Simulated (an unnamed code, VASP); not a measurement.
# GaS: VASP beside the unnamed code

Aim: how closely do two programs agree when they are given the same cell, functional and k mesh? The structure shown is the end of the VASP relaxation below.

Program: the unnamed code. Level of theory: plane waves, with VASP 6.6.1 beside it; single point at PBE and band structure at PBE. Results are calculated unless marked as measured.

## Step 1: The starting structure

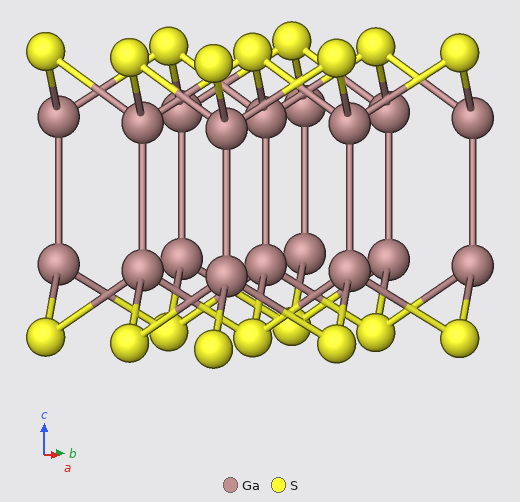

The starting structure, seen from the side, with the c axis up (gallium pink, sulfur yellow). 3×3×1 cells are drawn.

The cell holds 4 atoms: 2 Ga and 2 S. Cell: a = 3.477 Å, b = 3.477 Å, c = 12.000 Å, α = 90.0°, β = 90.0°, γ = 120.0°. Vacuum lies along c.

## Step 2: VASP: relaxation, PBE

This run makes the geometry at which the two programs are then compared.

Lines of VASP's logs that name or quote its potential files are left out.

INCAR

```
SYSTEM = GaS
PREC = Accurate
ENCUT = 400
EDIFF = 1E-06
NELM = 100
ISMEAR = 0
SIGMA = 0.05
LREAL = .FALSE.
ALGO = Normal
GGA = PE
NBANDS = 25
LWAVE = .FALSE.
LCHARG = .FALSE.
KPAR = 4
IBRION = 2
NSW = 60
ISIF = 2
EDIFFG = -0.01
```

POSCAR

```
GaS
1.0
    3.4771060000      0.0000000000      0.0000000000
   -1.7385530000      3.0112621277      0.0000000000
    0.0000000000      0.0000000000     12.0000000000
Ga S
2 2
Direct
    0.3333333333      0.6666666667      0.6016666667
    0.3333333333      0.6666666667      0.3983333332
    0.6666666667      0.3333333333      0.6786911667
    0.6666666667      0.3333333333      0.3213088333
```

KPOINTS

```
Automatic mesh
0
Gamma
7 7 1
0 0 0
```

Potentials, in the order of the species: Ga_d and S (PBE family, release 64).

Started as:

```console
$ mpirun -np 8 vasp_std
```

Numbers of over 12 decimals in the logs are rounded to 6 here.

Log:

```text
[banner, memory and clock lines left out]
running    8 mpi-ranks, on    1 nodes
 distrk:  each k-point on    2 cores,    4 groups
 distr:  one band on    1 cores,    2 groups

 POSCAR found type information on POSCAR GaS
 POSCAR found :  2 types and       4 ions
|                                                                             |
|           W    W    AA    RRRRR   N    N  II  N    N   GGGG   !!!           |
|           W    W   A  A   R    R  NN   N  II  NN   N  G    G  !!!           |
|           W    W  A    A  R    R  N N  N  II  N N  N  G       !!!           |
|           W WW W  AAAAAA  RRRRR   N  N N  II  N  N N  G  GGG   !            |
|           WW  WW  A    A  R   R   N   NN  II  N   NN  G    G                |
|           W    W  A    A  R    R  N    N  II  N    N   GGGG   !!!           |
|                                                                             |
|     For optimal performance we recommend to set                             |
|       NCORE = 2 up to number-of-cores-per-socket                            |
|     NCORE specifies how many cores store one orbital (NPAR=cpu/NCORE).      |
|     This setting can greatly improve the performance of VASP for DFT.       |
|     The default, NCORE=1 might be grossly inefficient on modern             |
|     multi-core architectures or massively parallel machines. Do your        |
|     Unfortunately you need to use the default for GW and RPA                |
|     calculations (for HF NCORE is supported but not extensively tested      |
|     yet).                                                                   |
|                                                                             |

 LDA part: xc-table for (Slater+PW92), standard interpolation
|                                                                             |
|           W    W    AA    RRRRR   N    N  II  N    N   GGGG   !!!           |
|           W    W   A  A   R    R  NN   N  II  NN   N  G    G  !!!           |
|           W    W  A    A  R    R  N N  N  II  N N  N  G       !!!           |
|           W WW W  AAAAAA  RRRRR   N  N N  II  N  N N  G  GGG   !            |
|           WW  WW  A    A  R   R   N   NN  II  N   NN  G    G                |
|           W    W  A    A  R    R  N    N  II  N    N   GGGG   !!!           |
|                                                                             |
|     The number of bands has been changed from the values supplied in        |
|     The orbitals not found in the WAVECAR file will be initialized with     |
|     random numbers, which is usually adequate. For correlated               |
|     calculations, however, you should redo the groundstate calculation.     |
|     I found NBANDS = 25. Now, NBANDS = 26.                                  |
|                                                                             |

 POSCAR, INCAR and KPOINTS ok, starting setup
 FFT: planning ... GRIDC
 FFT: planning ... GRID_SOFT
 FFT: planning ... GRID
 WAVECAR not read
 entering main loop
       N       E                     dE             d eps       ncg     rms          rms(c)
DAV:   1     0.293941672699E+03    0.29394E+03   -0.16335E+04   418   0.161E+03
DAV:   2     0.232111688535E+02   -0.27073E+03   -0.26370E+03   456   0.408E+02
DAV:   3    -0.147750127008E+02   -0.37986E+02   -0.37732E+02   528   0.133E+02
DAV:   4    -0.165103898461E+02   -0.17354E+01   -0.17297E+01   558   0.291E+01
DAV:   5    -0.165468366567E+02   -0.36447E-01   -0.36419E-01   578   0.380E+00    0.112E+01
DAV:   6    -0.160390161816E+02    0.50782E+00   -0.90058E-01   596   0.159E+01    0.709E+00
DAV:   7    -0.159779040181E+02    0.61112E-01   -0.77128E-01   540   0.601E+00    0.116E+00
DAV:   8    -0.159705052463E+02    0.73988E-02   -0.15357E-01   510   0.530E+00    0.148E+00
DAV:   9    -0.159711362146E+02   -0.63097E-03   -0.12829E-02   526   0.110E+00    0.486E-01
DAV:  10    -0.159705058644E+02    0.63035E-03   -0.18102E-03   630   0.608E-01    0.501E-01
DAV:  11    -0.159704929562E+02    0.12908E-04   -0.19530E-03   436   0.270E-01    0.486E-02
DAV:  12    -0.159705478114E+02   -0.54855E-04   -0.17953E-04   502   0.976E-02    0.466E-02
DAV:  13    -0.159706658106E+02   -0.11800E-03   -0.18839E-04   432   0.251E-01    0.665E-02
DAV:  14    -0.159706631643E+02    0.26462E-05   -0.70079E-05   510   0.150E-01    0.542E-02
DAV:  15    -0.159706690009E+02   -0.58366E-05   -0.18292E-05   464   0.477E-02    0.222E-02
DAV:  16    -0.159706713653E+02   -0.23644E-05   -0.45786E-06   386   0.265E-02    0.512E-03
DAV:  17    -0.159706712801E+02    0.85215E-07   -0.14806E-06   456   0.102E-02
   1 F= -.15970671E+02 E0= -.15970671E+02  d E =-.159707E+02
[... from here on, the cycles between the ionic steps are left out ...]
   2 F= -.16309662E+02 E0= -.16309662E+02  d E =-.338991E+00
   3 F= -.16335340E+02 E0= -.16335340E+02  d E =-.364669E+00
   4 F= -.16435489E+02 E0= -.16435489E+02  d E =-.100149E+00
   5 F= -.16512437E+02 E0= -.16512437E+02  d E =-.177097E+00
   6 F= -.16512682E+02 E0= -.16512682E+02  d E =-.177342E+00
   7 F= -.16512658E+02 E0= -.16512658E+02  d E =-.177318E+00
   8 F= -.16512680E+02 E0= -.16512680E+02  d E =-.222204E-04
   9 F= -.16512803E+02 E0= -.16512803E+02  d E =-.145123E-03
 curvature:  -0.41 expect dE=-0.113E-04 dE for cont linesearch -0.371E-09
 trial: gam=-0.05685 g(F)=  0.274E-04 g(S)=  0.000E+00 ort = 0.657E-06 (trialstep = 0.122E+01)
 search vector abs. value=  0.289E-04
 bond charge predicted
       N       E                     dE             d eps       ncg     rms          rms(c)
DAV:   1    -0.165128106843E+02   -0.76947E-05   -0.38075E-03   428   0.362E-01    0.240E-02
DAV:   2    -0.165128302062E+02   -0.19522E-04   -0.21761E-04   530   0.938E-02    0.740E-03
DAV:   3    -0.165128304041E+02   -0.19782E-06   -0.65704E-06   540   0.163E-02
  10 F= -.16512830E+02 E0= -.16512830E+02  d E =-.273734E-04
 trial-energy change:   -0.000027  1 .order   -0.000027   -0.000034   -0.000020
 step:   3.0539(harm=  3.0539)  dis= 0.00212  next Energy=   -16.512845 (dE=-0.418E-04)
 reached required accuracy - stopping structural energy minimisation
```

Hardware: 8 MPI ranks of Intel Xeon Platinum 8559C (Emerald Rapids), shared host.

OUTCAR, selected parts (step 2):

```text
ion  position               nearest neighbor table
   1  0.333  0.667  0.602-   3 2.21   3 2.21   3 2.21   2 2.44
   2  0.333  0.667  0.398-   4 2.21   4 2.21   4 2.21   1 2.44
   3  0.667  0.333  0.679-   1 2.21   1 2.21   1 2.21
   4  0.667  0.333  0.321-   2 2.21   2 2.21   2 2.21

  LATTYP: Found a hexagonal cell.
 ALAT       =     3.4771060000
 C/A-ratio  =     3.4511458667

 Subroutine GETGRP returns: Found 12 space group operations
 (whereof 12 operations were pure point group operations)

The static configuration has the point symmetry D_3h.

 Found      8 irreducible k-points:

   k-points           NKPTS =      8   k-points in BZ     NKDIM =      8   number of bands    NBANDS=     26

   dimension x,y,z NGX =    24 NGY =   24 NGZ =   80
   dimension x,y,z NGXF=    48 NGYF=   48 NGZF=  160

   ENCUT  =  400.0 eV  29.40 Ry    5.42 a.u.   5.67  5.67 19.57*2*pi/ulx,y,z

   NELECT =      38.0000    total number of electrons

 k-points in reciprocal lattice and weights: Automatic mesh
   0.00000000  0.00000000  0.00000000       0.020
   0.14285714  0.00000000  0.00000000       0.122
   0.28571429 -0.00000000  0.00000000       0.122
   0.42857143  0.00000000  0.00000000       0.122
   0.14285714  0.14285714  0.00000000       0.122
   0.28571429  0.14285714  0.00000000       0.245
   0.42857143  0.14285714  0.00000000       0.122
   0.28571429  0.28571429  0.00000000       0.122

 average (electrostatic) potential at core
       1 -69.3333       2 -69.3333       3 -90.5802       4 -90.5802

 E-fermi :   0.2138

 k-point     1 :       0.0000    0.0000    0.0000
  band No.  band energies     occupation
    ...
     15      -0.2638      2.00000
     16      -0.2638      2.00000
     17      -0.1953      2.00000
     18      -0.1842      2.00000
     19      -0.1842      2.00000
     20       3.3611      0.00000
     21       4.5267      0.00000
     22       5.7646      0.00000
     23       6.1137      0.00000
     24       6.1137      0.00000
    ...

 k-point     2 :       0.1429    0.0000    0.0000
  band No.  band energies     occupation
    ...
     15      -1.5805      2.00000
     16      -1.4341      2.00000
     17      -0.5978      2.00000
     18      -0.4863      2.00000
     19      -0.0713      2.00000
     20       4.0806      0.00000
     21       4.7179      0.00000
     22       5.7866      0.00000
     23       6.2338      0.00000
     24       6.3512      0.00000
    ...

 k-point     3 :       0.2857   -0.0000    0.0000
  band No.  band energies     occupation
    ...
     15      -3.2448      2.00000
     16      -2.2620      2.00000
     17      -1.2159      2.00000
     18      -1.0542      2.00000
     19      -0.1385      2.00000
     20       3.3167      0.00000
     21       3.9376      0.00000
     22       5.5412      0.00000
     23       5.8268      0.00000
     24       6.5719      0.00000
    ...

  Total        3.2507133      3.2507133     -0.0890529      0.0000000      0.0000000      0.0000000
  in kB       41.4516207     41.4516207     -1.1355622      0.0000000      0.0000000      0.0000000
  external PRESSURE =      27.2558931 kB  Pullay stress =       0.0000000 kB

  energy-cutoff  :      400.00
  volume of cell :      125.65
      direct lattice vectors                 reciprocal lattice vectors
     3.477106000  0.000000000  0.000000000     0.287595489  0.166043333  0.000000000
    -1.738553000  3.011262128  0.000000000     0.000000000  0.332086666  0.000000000
     0.000000000  0.000000000 12.000000000     0.000000000  0.000000000  0.083333333

 POSITION                                       TOTAL-FORCE (eV/Angst)
 -----------------------------------------------------------------------------------
     -0.00000      2.00751      7.23225         0.000000      0.000000      0.005602
     -0.00000      2.00751      4.76775         0.000000      0.000000     -0.005602
      1.73855      1.00375      8.38627        -0.000000      0.000000      0.008078
      1.73855      1.00375      3.61373        -0.000000      0.000000     -0.008078
 -----------------------------------------------------------------------------------
    total drift:                                0.000002     -0.000001      0.000001

  FREE ENERGIE OF THE ION-ELECTRON SYSTEM (eV)
  ---------------------------------------------------
  free  energy   TOTEN  =       -16.5128304041 eV

  energy  without entropy=      -16.5128304041  energy(sigma->0) =      -16.51283040

 reached required accuracy - stopping structural energy minimisation

[... 3 further parts left out ...]
```

CONTCAR:

```
GaS
   1.00000000000000
     3.4771060000000000    0.0000000000000000    0.0000000000000000
    -1.7385530000000000    3.0112621276999998    0.0000000000000000
     0.0000000000000000    0.0000000000000000   12.0000000000000000
  Ga              S
     2     2
Direct
     0.3333333332999970    0.6666666667000030    0.6026872956325066
     0.3333333332999970    0.6666666667000030    0.3973127042674916
     0.6666666667000030    0.3333333332999970    0.6988557852106996
     0.6666666667000030    0.3333333332999970    0.3011442147893004
```

## Step 3: unnamed code: single point, PBE

The unnamed code runs on its default PAW (the set named soft_2) files.

The same cell, functional, mesh and smearing now go to the unnamed code, which takes its cutoff from its data sets.

input.yaml

```yaml
crystal:
  lattice:
    - [3.477106, 0.0, 0.0]
    - [-1.738553, 3.01126213, 0.0]
    - [0.0, 0.0, 12.0]
  atoms:
    - { symbol: Ga, position: [0.33333333, 0.66666667, 0.6026873] }
    - { symbol: Ga, position: [0.33333333, 0.66666667, 0.3973127] }
    - { symbol: S, position: [0.66666667, 0.33333333, 0.69885579] }
    - { symbol: S, position: [0.66666667, 0.33333333, 0.30114421] }
hamiltonian:
  xc: pbe
  pseudopotentials: { kind: paw }
kpoints:
  mp_grid: { grid: [7, 7, 1] }
scf:
  occupations: { method: gaussian, width: 0.05 }
  n_extra_bands: 5
output:
  forces: true
  eigenvalues: true
```

Started as:

```console
$ dft run input.yaml --threads 2 --pin off --max-ram 4608MiB --backend cpu --events-out ev --progress --plain --runs-dir out
```

Log:

```text
scf.n_extra_bands = 5 over 19 filled bands (N_el = 38.0): the run solves 24 bands
Engine: dft, aarch64-unknown-linux-gnu
Pseudopotentials: kind: paw
Pseudopotential: Ga, paw, valence charge 13, recommended cutoff 420 eV (normal), Ga.paw
Pseudopotential: S, paw, valence charge 6, recommended cutoff 420 eV (normal), S.paw
Functional definition: PBE
  parameter kappa = 0.804
  parameter beta = 0.066725
  exchange = pbe_x(kappa = kappa, mu = beta*pi^2/3)
  correlation = pbe_c(beta = beta)
Crystal: 4 atoms, lattice volume = 125.646 Å³
Basis set: ecut = 420 eV, 2471 PW (Γ), exchange–correlation on 48×48×162 points (8 copies of the dense FFT grid, shifted against one another)
Bands: 24, of which v1, the nominal top of the filled ones, is band 19 counted from 1 (18 counted from 0)
Symmetry: 12 space group operations
Space group: P-6m2 (ITA 187), of the structure as read, at distance tolerance 5.0e-5 Å
k-points: 8 of 49 (time reversal used)
Non-local potential: Ga, projectors of the file, l = 0: 2, l = 1: 2, l = 2: 3, l = 3: 1
Non-local potential: S, projectors of the file, l = 0: 2, l = 1: 2, l = 2: 2
PAW form: soft (Blöchl's): semilocal exchange-correlation on the pseudo side does not see the compensation charge
PAW one-centre angular grid: Ga, 590 points (default); XC on 64 Gauss nodes
PAW one-centre angular grid: S, 110 points (default); XC on 64 Gauss nodes
Initial density: superposition of atomic densities (neutral atoms: chi_scale 0, normalization atom), corrected by the library's trained network
Initial wavefunctions: pseudopotential atomic-orbital guess
Functional: x = pbe(κ = 0.804, μ = 0.219515), c = pbe(β = 0.066725)
SCF iter   1: F=—  HF=-9372.656678 eV  |F-HF|=—  |Δ(HF+E_count)|=         —  Δρ=1.42e-3  dr2=4.84e-3  ethr=1.77e-3  ⟨swp⟩=6.1  Hψ=928  notcnv=0
preconditioner: auto → Resta (q_TF=auto, 2.235 Å⁻¹)  ε∞=3.0  [insulator: Δε(μ)=2.832 eV  Ē_g=14.578 eV  σ=0.050 eV  W_gap=1.00  n_scr=26 (ndim 8)  ℏωp=20.4 eV  f_vac=0.356  D(μ)=0.00/eV (n_scr^D=0)  ε∞_Penn≈3.0  vacuum switching on, ρ_ref=1.5e-2 e/Å³]
SCF iter   2: F=—  HF=-9372.654575 eV  |F-HF|=—  |Δ(HF+E_count)|=   2.10e-3  Δρ=6.69e-4  dr2=6.41e-4  ethr=1.27e-5  ⟨swp⟩=2.0  Hψ=413  notcnv=0
SCF iter   3: F=—  HF=-9372.654716 eV  |F-HF|=—  |Δ(HF+E_count)|=   1.41e-4  Δρ=2.83e-4  dr2=1.62e-4  ethr=1.69e-6  ⟨swp⟩=3.0  Hψ=339  notcnv=0
SCF iter   4: F=—  HF=-9372.654756 eV  |F-HF|=—  |Δ(HF+E_count)|=   4.04e-5  Δρ=9.95e-5  dr2=1.31e-5  ethr=4.27e-7  ⟨swp⟩=2.0  Hψ=339  notcnv=0
SCF iter   5: F=—  HF=-9372.654663 eV  |F-HF|=—  |Δ(HF+E_count)|=   9.32e-5  Δρ=4.07e-5  dr2=1.47e-6  ethr=3.44e-8  ⟨swp⟩=2.0  Hψ=334  notcnv=0
SCF iter   6: F=—  HF=-9372.654665 eV  |F-HF|=—  |Δ(HF+E_count)|=   1.89e-6  Δρ=7.74e-6  dr2=1.23e-7  ethr=3.88e-9  ⟨swp⟩=2.0  Hψ=336  notcnv=0
SCF iter   7: F=-9372.654665 eV  HF=-9372.654665 eV  |F-HF|=2.41e-8  |Δ(HF+E_count)|=   6.52e-8  Δρ=2.36e-6  dr2=6.37e-9  ethr=2.63e-10  ⟨swp⟩=9.4  Hψ=917  notcnv=0
SCF 1 converged in 7 iterations: F = -9372.654665 eV  dr2 = 6.37e-9
  greatest PAW one-centre occupation: 0.995 electrons in one spin orbital (limit 2), on the Ga atom at site 1 (counted from 0), in its partial waves of l = 2
SCF converged after 7 iterations
Free energy (F): -9372.654665 eV
Harris-Foulkes:  -9372.654665 eV  (|F-HF|=2.41e-8)
Internal energy: -9372.654665 eV  (E = F + TS)
E sigma→0 (E₀):  -9372.654665 eV
Fermi energy:    3.022720 eV
--- Per-component energies (eV) ---
  E_band       = -300.849641
  E_kinetic    = 445.897456
  E_local      = -10316.336134  (includes V_loc(G=0)·N_el)
  E_nonlocal   = 907.834528
  E_hartree    = 4893.283098
  E_xc         = -332.496418
  E_vxc        = -290.977078  (∫ρ·V_xc dr)
  E_paw        = -5179.240134  (= ΣΔE_a)
  E_vpaw       = -833.835549  (= ΣTr[D̂ρ^β])
  E_aug_tail   = -0.000230  (compensation charges beyond the density's cutoff)
  E_ewald      = 208.403169
  E_smearing   = -0.000000  (= −TS)
  E_closure    = -0.000000  (closes the sum)
  Σ components = -9372.654665   (vs F -9372.654665, Δ=0.00e0)
--- Forces (eV/Å), atoms counted from 1 ---
  atom   1  Ga     0.00000000     0.00000000     0.00149359
  atom   2  Ga     0.00000000     0.00000000    -0.00149359
  atom   3  S      0.00000000    -0.00000000     0.00687527
  atom   4  S      0.00000000    -0.00000000    -0.00687527
  max |Σ_I F_I| component: 1.25e-16 eV/Å
--- Band table (eV; the first three rows and the last of 8) ---
  k-point 0: bands = [... 15 lower, 1.3720, 1.4417, 1.4520, 1.4520, 4.9885, 6.1586, 7.4169, 7.7354, ... 1 higher]
  k-point 1: bands = [... 15 lower, 0.2009, 1.0380, 1.1499, 1.5670, 5.7113, 6.3493, 7.4257, 7.8733, ... 1 higher]
  k-point 2: bands = [... 15 lower, -0.6170, 0.4196, 0.5820, 1.4998, 4.9492, 5.5715, 7.1678, 7.4506, ... 1 higher]
  k-point 7: bands = [... 15 lower, -1.7044, -0.7187, 0.0951, 0.6541, 4.5697, 5.6435, 6.5951, 7.5280, ... 1 higher]
```

Elapsed: 2.2 s, on 2 threads of Arm Neoverse N1, shared host; peak memory 0.32 GiB.

## Step 4: Differences

Known differences besides the PAW data sets themselves: the cutoff is 420 eV in the unnamed code and 400 eV in VASP; VASP leaves aspherical gradient terms in its spheres out (LASPH is not set), the unnamed code keeps them. Total energies have different zeros and are not compared.

The two programs side by side:

```csv
quantity,unnamed code,VASP,difference
gap on the k mesh (eV),2.844,2.851,-0.008
```

At this near-relaxed geometry the largest component of a force difference is 4 meV/Å.

(Part 1 of 2 ends here.)

[Lines on the potential files, build, host, timing and source positions are cut from VASP's logs without a mark.]

[Logs are printed without paths, hosts, clocks, repeated set-up lines and the standing remarks that a program may print on its own settings, such as how far it seeks lower states.]

[Hosts, paths, dates, database ids (printed as entryN), source tags and the programs' standing remarks are cut or masked in the printed files.]
